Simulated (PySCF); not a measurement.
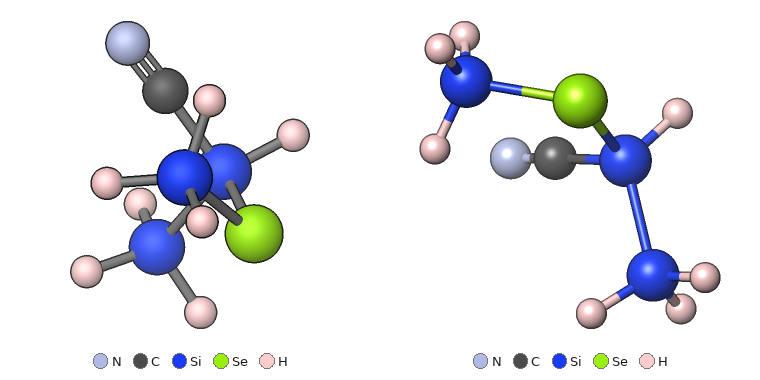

Two views of one molecule.

The computed structure is the end point of a GFN2-xTB optimisation. No frequency run is at hand to confirm it as a minimum.

> Give the formula.

CH₇NSeSi₃, 13 atoms: 1 carbon, 7 hydrogen, 1 nitrogen, 1 selenium and 3 silicon.

> Describe its rings.

It has no ring.

> Name functional groups in it.

Among them: nitrile, Si–H bond.

> Write the SMILES.

N#C[Si@H]([SiH3])[Se][SiH3]

> Count the bonded pairs by element.

7 Si–H, 2 Se–Si, 1 C–N, 1 C–Si, 1 Si–Si.

More results for the same structure follow; atom numbers are the same in all pictures, views and colours differ.

## Symmetry

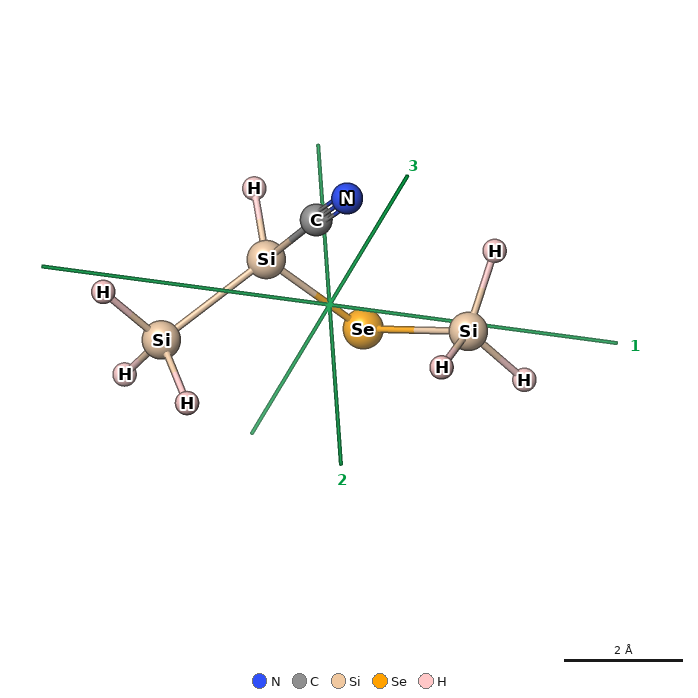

The three principal axes of inertia are drawn and numbered. Atoms fade into the background with distance from the viewer. No frequency run is at hand to confirm it as a minimum. Masses are those of the most abundant isotopes; constants are for the rigid equilibrium geometry.

> Which line is the a axis (least moment of inertia), which b and which c?

a is line 1, b is line 3, c is line 2; the moments are 338, 591, 810 u Å².

> Classify the rotor and give the rotational constants (cm⁻¹).

An asymmetric top (C1): A = 0.0499, B = 0.0285, C = 0.0208 cm⁻¹. Ray's parameter κ is −0.47, nearer the prolate limit.

## Dipole moment

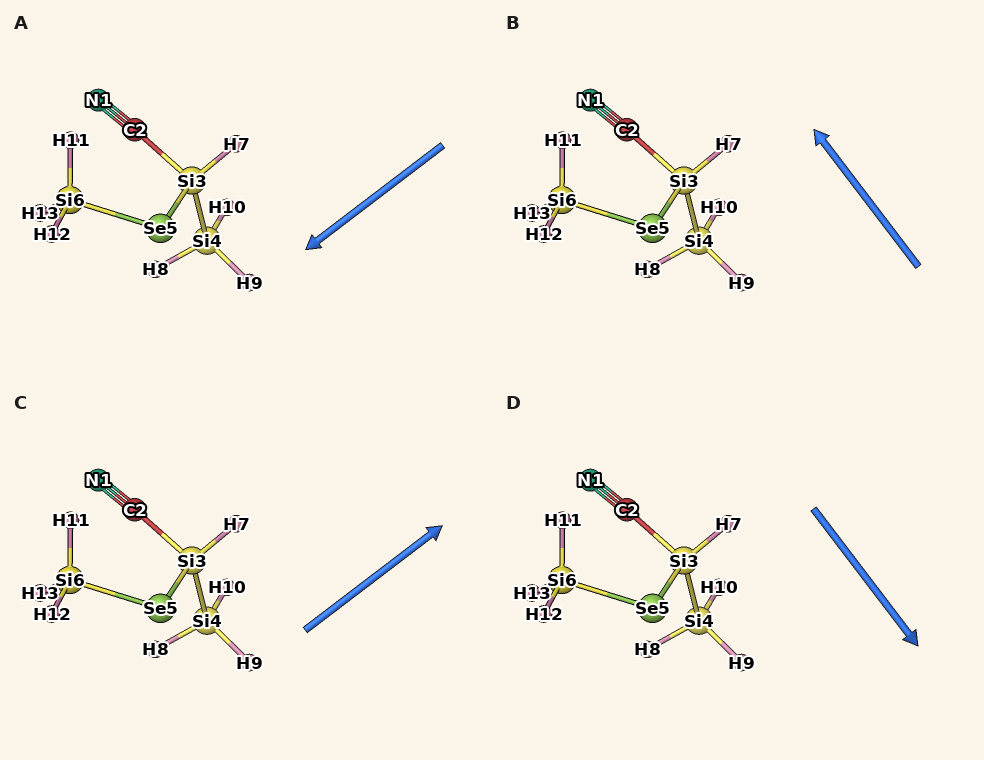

The same molecule four times, each with an arrow. No frequency run is at hand to confirm it as a minimum. Method: B3LYP/pcJ-1 (pcSseg-1 on Se), gas phase (PySCF 2.14.0).

> Which arrow points along the dipole moment, from the negative to the positive end?

D. The dipole moment is 2.37 D; it points from the side of N1 to the side of H9 (the outermost atoms at the two ends).

## Spin–spin coupling

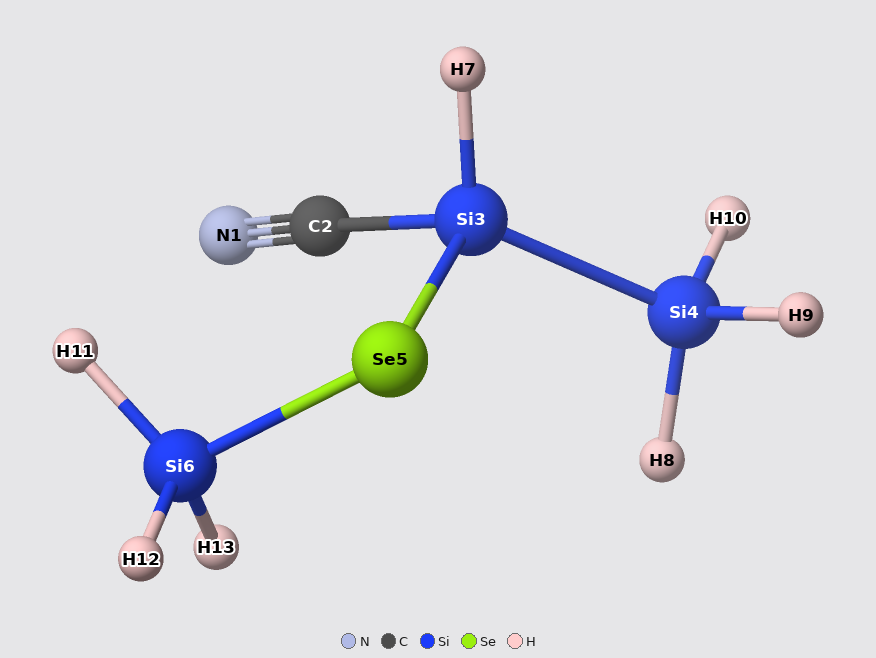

No frequency run is at hand to confirm it as a minimum. Properties computed with B3LYP/pcJ-1 (pcSseg-1 on Se) indirect spin-spin coupling, non-relativistic, gas phase (PySCF 2.14.0). Isotopes: 13C, 1H, 15N, 29Si.

Give the spin–spin coupling constants of these pairs, with the number of bonds between them: N1/C2, Si6/H11, N1/Si3, C2/Si4, Si3/H8, Si3/H10, Si3/H12, Si3/H11.

```
    pair  bonds apart  J (Hz)
  N1, C2            1   −15.4
Si6, H11            1  −253.1
 N1, Si3            2    −4.3
 C2, Si4            2    −5.3
 Si3, H8            2    −7.8
Si3, H10            2   −13.2
Si3, H12            3   −10.6
Si3, H11            3    −1.7
```

## Quadrupole coupling

No frequency run is at hand to confirm it as a minimum. Electric field gradients from the ground-state density, B3LYP/pcJ-1 (pcSseg-1 on Se) (PySCF 2.14.0), non-relativistic apart from any core potentials.

Give the largest field-gradient component, the quadrupole coupling constant and the asymmetry for 14N at N1 (Q = 20.44 mb).

```json
{"atom": "N1", "V_zz (a.u.)": "−1.141", "e²qQ/h (MHz)": "−5.48", "η": "0.02"}
```

The geometry is semi-empirical. Around Se, Si such bond lengths and angles can be off by a tenth of an ångström or more and by several degrees, and values that hang on the shape move with them.

Run time: the PySCF run behind this (13 atoms in its input) needed 2 min on one thread of Arm Neoverse V2, with a peak memory of 1.1 GiB. The host was shared with other jobs, which can slow a run.
